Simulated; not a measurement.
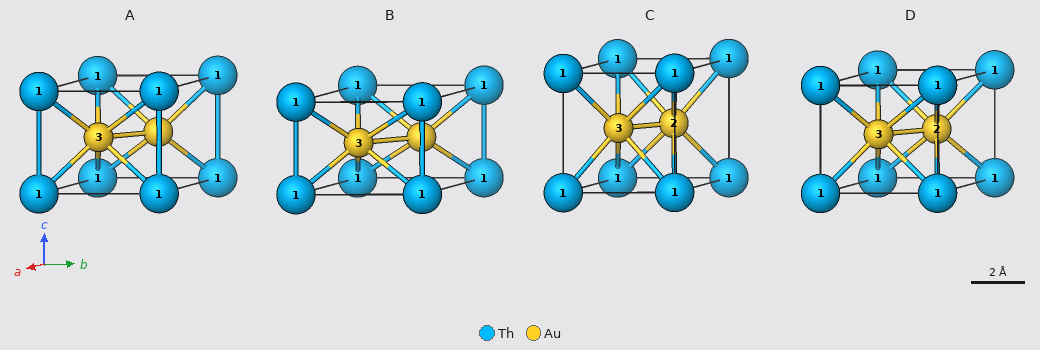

4 geometries from one relaxation of a crystal of ThAu2 (built on the AlB2 type) (coarse preliminary run), in shuffled order. The picture is a ball-and-stick view of the cell of the calculation, seen from a free direction.

The calculation used DFT PBEsol, scalar-relativistic, plane waves, PAW. Settings: plane-wave cutoff 420 eV; k-point mesh 6 × 6 × 4; occupations gaussian; smearing width 0.05 eV; no spin polarisation; cell relaxed at fixed volume; force threshold 0.04 eV/Å; at most 40 steps.

Order the frames from highest to lowest energy.

C, D, A, B. They are steps 0, 2, 3, 8, at +569 meV per atom, +186 meV per atom, +70.1 meV per atom relative to the last. The energy falls by 569 meV per atom in 6 accepted moves (8 points after the start). All forces vanish by symmetry, so only the cell relaxes. Pressure: 5.62 GPa at the start and −9.90 GPa at the end. The SCF was repeated twice at an unchanged geometry on a basis and grid sized afresh for the cell, which shifted the energy by 5.3 meV per atom at most. The atoms keep their places relative to the cell (all moves are under 0.005 Å). The drawn cell changes at constant volume: a = b 4.272 → 4.849 Å (+13.5 %), c 4.626 → 3.591 Å (−22.4 %). Among the contacts that change: Th1–Th1 4.626 → 3.591 Å, Au2–Au3 2.467 → 2.800 Å, Th1–Au2 3.381 → 3.326 Å. The space group stays P6/mmm (No. 191). The run took 6.2 s on 4 threads of Arm Neoverse V2, on a shared host, peak memory 0.41 GiB.
